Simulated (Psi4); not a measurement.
# Property calculation, with input and output: SnH₄

The run: property calculation of SnH₄, SMILES [SnH4]. Method and program: wB97X-D/def2-TZVPD, RKS, core potentials def2 (Psi4 1.11).

The geometry comes from this level: PBE0-D4/def2-TZVP.

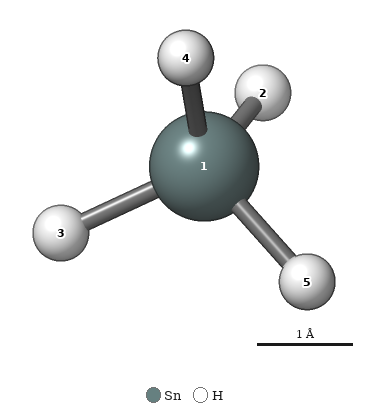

The input geometry (ball-and-stick view, seen at a tilt; atoms are numbered from 1 in the order of the input). Sticks mark near contacts. Bond lengths as drawn: H–Sn 1.70 Å.

**Input file (input.in)**
```
memory 1600 mb

molecule system {
  0 1
  Sn     0.00005669     0.00001890     0.00007559
  H      1.55698315    -1.61284345     2.31102167
  H     -2.95479467     0.76235331     1.02638585
  H     -0.22073891    -1.84174598    -2.63142473
  H      1.61849373     2.69217943    -0.70607727
  units bohr
  symmetry c1
}

set globals {
  basis                def2-TZVPD
  puream               true
  scf_type             pk
  dft_radial_points    15
  dft_spherical_points 26
}

E, wfn = energy('wb97x-d', return_wfn=True)
oeprop(wfn, 'DIPOLE', 'QUADRUPOLE', 'MULLIKEN_CHARGES', 'LOWDIN_CHARGES')
```

Run as:
```bash
psi4 -i input.in -o input.out -n 1
```

**Log**
```
Psi4 1.11 release

   => Loading Basis Set <=

    Name: DEF2-TZVPD
    Role: ORBITAL
    Keyword: BASIS

    !!!  WARNING: ECP capability is in beta. Please check occupations closely.  !!!

   => WB97X-D: Empirical Dispersion <=

    Chai and Head-Gordon Dispersion Correction

        s6 =       1.000000

         ---------------------------------------------------------
                                   SCF
                              RKS Reference
                        1 Threads,   1525 MiB Core
         ---------------------------------------------------------

  ==> Geometry <==

    Molecular point group: c1
    Full point group: C1

    Geometry (in Bohr), charge = 0, multiplicity = 1:

       Center              X                  Y                   Z               Mass
    ------------   -----------------  -----------------  -----------------  -----------------
         SN           0.000002305092     0.000001075780     0.000003227096   119.902201630000
         H            1.556928765092    -1.612861274220     2.310949307096     1.007825032230
         H           -2.954849054908     0.762335485780     1.026313487096     1.007825032230
         H           -0.220793294908    -1.841763804220    -2.631497092904     1.007825032230
         H            1.618439345092     2.692161605780    -0.706149632904     1.007825032230

  Running in c1 symmetry.

  Rotational constants: A =      2.16125  B =      2.16104  C =      2.16051 [cm^-1]
  Rotational constants: A =  64792.60170  B =  64786.46283  C =  64770.59465 [MHz]
  Nuclear repulsion =   28.473969962432189

  Charge       = 0
  Multiplicity = 1
  Electrons    = 26
  Nalpha       = 13
  Nbeta        = 13

  ==> Algorithm <==

  SCF Algorithm Type is PK.
  DIIS enabled.
  MOM disabled.
  Fractional occupation disabled.
  Guess Type is SAD.
  Energy threshold   = 1.00e-06
  Density threshold  = 1.00e-06
  Integral threshold = 1.00e-12

  ==> Primary Basis <==

  Basis Set: DEF2-TZVPD
    Blend: DEF2-TZVPD
    Number of shells: 38
    Number of basis functions: 92
    Number of Cartesian functions: 102
    Spherical Harmonics?: true
    Max angular momentum: 3

  Core potential: DEF2-TZVPD
    Number of shells: 4
    Number of ECP primitives: 18
    Number of ECP core electrons: 28
    Max angular momentum: 3

  ==> DFT Potential <==

   => LibXC <=

    Version 7.1.2

   => Composite Functional: WB97X-D <=

    wB97X-D Hyb-GGA Exchange-Correlation Functional

    Deriv               =              1
    GGA                 =           TRUE
    Meta                =          FALSE

    Exchange Hybrid     =           TRUE
    MP2 Hybrid          =          FALSE

   => Exchange-Correlation Functionals <=

    1.0000   wB97X-D range-separated functional

   => Exact (HF) Exchange <=

    0.7780            HF,LR [omega = 0.2000]
    0.2220               HF

   => LibXC Density Thresholds  <==

    XC_HYB_GGA_XC_WB97X_D:  1.00E-14

   => Molecular Quadrature <=

    Radial Scheme          =       TREUTLER
    Pruning Scheme         =           NONE
    Nuclear Scheme         =       TREUTLER

    Blocking Scheme        =         OCTREE
    BS radius alpha        =              1
    Pruning alpha          =              1
    Radial Points          =             15
    Spherical Points       =             26
    Total Points           =           1937
    Total Blocks           =             25
    Max Points             =            166
    Max Functions          =             92
    Weights Tolerance      =       1.00E-15

  ==> Integral Setup <==

  Using in-core PK algorithm.
   Calculation information:
      Number of atoms:                   5
      Number of AO shells:              38
      Number of primitives:             59
      Number of atomic orbitals:       102
      Number of basis functions:        92

      Integral cutoff                 1.00e-12
      Number of threads:                 1

  Performing in-core PK
  Using 27458343 doubles for integral storage.
  We computed 274755 shell quartets total.
  Whereas there are 274911 unique shell quartets.

  Computing range-separated integrals for PK
  We computed 274755 wK shell quartets total.
  Whereas there are 274911 wK unique shell quartets.

  ==> DiskJK: Disk-Based J/K Matrices <==

    J tasked:                  Yes
    K tasked:                  Yes
    wK tasked:                 Yes
    Omega:               2.000E-01
    Memory [MiB]:             1139
    Schwarz Cutoff:          1E-12

  Cached 100.0% of DFT collocation blocks in 0.005 [GiB].

  Minimum eigenvalue in the overlap matrix is 4.5009343855E-04.
  Reciprocal condition number of the overlap matrix is 6.9867589665E-05.
    Using symmetric orthogonalization.

  ==> Pre-Iterations <==

  SCF Guess: Superposition of Atomic Densities via on-the-fly atomic UHF (no occupation information).

   -------------------------
    Irrep   Nso     Nmo
   -------------------------
     A         92      92
   -------------------------
    Total      92      92
   -------------------------

  ==> Iterations <==

                        Total Energy        Delta E     RMS |[F,P]|

   @RKS iter SAD:  -215.23314402275327   -2.15233e+02   0.00000e+00
   @RKS iter   1:  -216.56641775570463   -1.33327e+00   6.26657e-03 DIIS/ADIIS
   @RKS iter   2:  -216.64004533297455   -7.36276e-02   5.45825e-03 DIIS/ADIIS
   @RKS iter   3:  -216.70526627401745   -6.52209e-02   1.71516e-04 DIIS/ADIIS
   @RKS iter   4:  -216.70540755294476   -1.41279e-04   3.87168e-05 DIIS
   @RKS iter   5:  -216.70541820879023   -1.06558e-05   7.27818e-06 DIIS
   @RKS iter   6:  -216.70541894905315   -7.40263e-07   1.58475e-06 DIIS
   @RKS iter   7:  -216.70541900061352   -5.15604e-08   7.53269e-07 DIIS
  Energy and wave function converged.

  ==> Post-Iterations <==

   Electrons on quadrature grid:
      Ntotal   =   25.9324945128 ; deviation = -6.751e-02

    Orbital Energies [Eh]
    ---------------------

    Doubly Occupied:

       1A     -5.215258     2A     -3.531857     3A     -3.531742
       4A     -3.531700     5A     -1.104762     6A     -1.104171
       7A     -1.104102     8A     -1.099951     9A     -1.099785
      10A     -0.619976    11A     -0.405395    12A     -0.405274
      13A     -0.404882

    Virtual:

      14A     -0.057079    15A      0.044627    16A      0.074235
      17A      0.076335    18A      0.076567    19A      0.105522
      20A      0.108771    21A      0.120513    22A      0.124832
      23A      0.131525    24A      0.136592    25A      0.173261
      26A      0.187089    27A      0.198595    28A      0.201529
      29A      0.251529    30A      0.268318    31A      0.279076
      32A      0.286494    33A      0.299248    34A      0.331172
      35A      0.363122    36A      0.374656    37A      0.379306
      38A      0.383074    39A      0.394357    40A      0.423063
      41A      0.427728    42A      0.495473    43A      0.536599
      44A      0.573203    45A      0.578998    46A      0.582358
      47A      0.610897    48A      0.825208    49A      0.847539
      50A      0.849830    51A      0.855639    52A      0.966058
      53A      0.971969    54A      1.016835    55A      1.051904
      56A      1.070097    57A      1.075411    58A      1.221764
      59A      1.267862    60A      1.273150    61A      1.332809
      62A      1.338736    63A      1.408517    64A      1.767926
      65A      1.773044    66A      1.779374    67A      1.804008
      68A      1.808808    69A      1.886426    70A      1.894612
      71A      1.897572    72A      2.143832    73A      2.369730
      74A      2.372940    75A      2.375285    76A      2.405920
      77A      2.503897    78A      2.505078    79A      2.509981
      80A      2.511751    81A      2.519597    82A      2.531391
      83A      2.950943    84A      2.955336    85A      2.960290
      86A      2.989491    87A      3.497615    88A     37.226968
      89A     38.160917    90A     38.161671    91A     38.162982
      92A    114.103716

    Final Occupation by Irrep:
              A
    DOCC [    13 ]
    NA   [    13 ]
    NB   [    13 ]

  @RKS Final Energy:  -216.70541900061352

   => Energetics <=

    Nuclear Repulsion Energy =             28.4739699624321894
    One-Electron Energy =                -435.3093182818004152
    Two-Electron Energy =                 203.3683397957846068
    DFT Exchange-Correlation Energy =     -13.2376972076798243
    Empirical Dispersion Energy =          -0.0007132693500961
    VV10 Nonlocal Energy =                  0.0000000000000000
    Total Energy =                       -216.7054190006135173

Computation Completed

Properties will be evaluated at   0.000000,   0.000000,   0.000000 [a0]

Properties computed using the SCF density matrix

 Multipole Moments:

 ------------------------------------------------------------------------------------
     Multipole            Electronic (a.u.)      Nuclear  (a.u.)        Total (a.u.)
 ------------------------------------------------------------------------------------

 L = 1.  Multiply by 2.5417464519 to convert [e a0] to [Debye]
 Dipole X            :          0.0025607           -0.0002235            0.0023371
 Dipole Y            :         -0.0123866           -0.0001043           -0.0124909
 Dipole Z            :          0.0005173           -0.0003129            0.0002044
 Magnitude           :                                                    0.0127093

 ------------------------------------------------------------------------------------

	total time  =          5 seconds =       0.08 minutes

Properties will be evaluated at   0.000000,   0.000000,   0.000000 [a0]
OEProp: No title given, name of density matrix used for the following properties is 'SCF density'

 Multipole Moments:

 ------------------------------------------------------------------------------------
     Multipole            Electronic (a.u.)      Nuclear  (a.u.)        Total (a.u.)
 ------------------------------------------------------------------------------------

 L = 1.  Multiply by 2.5417464519 to convert [e a0] to [Debye]
 Dipole X            :          0.0025607           -0.0002235            0.0023371
 Dipole Y            :         -0.0123866           -0.0001043           -0.0124909
 Dipole Z            :          0.0005173           -0.0003129            0.0002044
 Magnitude           :                                                    0.0127093

 L = 2.  Multiply by 1.3450342976 to convert [e a0^2] to [Debye ang]
 Quadrupole XX       :        -35.2192726           13.8232557          -21.3960169
 Quadrupole XY       :          0.0002021            0.0000530            0.0002551
 Quadrupole XZ       :         -0.0011610            0.0035386            0.0023776
 Quadrupole YY       :        -35.2238337           13.8223049          -21.4015288
 Quadrupole YZ       :         -0.0029775            0.0006817           -0.0022958
 Quadrupole ZZ       :        -35.2021749           13.8172303          -21.3849445
 Traceless XX        :         -0.0041789            0.0023254           -0.0018535
 Traceless YY        :         -0.0087400            0.0013746           -0.0073654
 Traceless ZZ        :          0.0129189           -0.0037000            0.0092189

 ------------------------------------------------------------------------------------
  Mulliken Charges: (a.u.)
   Center  Symbol    Alpha    Beta     Spin     Total
       1    SN    10.76901 10.76901  0.00000  0.46198
       2     H     0.56972  0.56972  0.00000 -0.13944
       3     H     0.56065  0.56065  0.00000 -0.12131
       4     H     0.54513  0.54513  0.00000 -0.09026
       5     H     0.55549  0.55549  0.00000 -0.11097

   Total alpha = 13.00000, Total beta = 13.00000, Total charge = -0.00000

  Lowdin Charges: (a.u.)
   Center  Symbol    Alpha    Beta     Spin     Total
       1    SN    10.68331 10.68331  0.00000  0.63339
       2     H     0.57885  0.57885  0.00000 -0.15769
       3     H     0.57970  0.57970  0.00000 -0.15939
       4     H     0.57785  0.57785  0.00000 -0.15570
       5     H     0.58030  0.58030  0.00000 -0.16060

  Total alpha = 13.00000, Total beta = 13.00000, Total charge = -0.00000

    Psi4 run time: 0:00:05.46
```

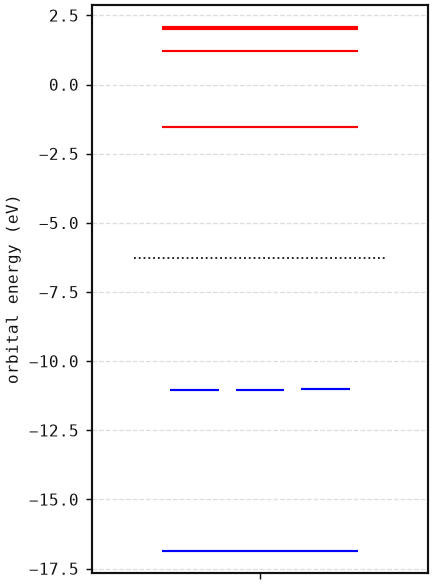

Orbital energies near the frontier; the dotted line parts filled from empty levels, and levels within 0.02 eV of each other stand side by side. Highest filled −11.02 eV, lowest empty −1.55 eV, 9.47 eV apart.

**Key numbers**

```json
{"quantity": "outcome", "value": "converged"}
{"quantity": "total energy", "value": "−216.705419 hartree"}
{"quantity": "dispersion energy", "value": "−0.000713 hartree"}
{"quantity": "basis functions", "value": "92"}
{"quantity": "HOMO", "value": "−11.02 eV"}
{"quantity": "LUMO", "value": "−1.55 eV"}
{"quantity": "dipole moment", "value": "0.03 D"}
{"quantity": "hardware", "value": "1 thread of Intel Xeon @ 2.50GHz (Skylake/Cascade Lake), 12 GiB of memory available, shared host"}
{"quantity": "wall time", "value": "7.2 s"}
{"quantity": "peak memory", "value": "0.4 GiB"}
```

These settings are looser than, or depart from, a standard set-up, so the numbers are not reference values for this system.
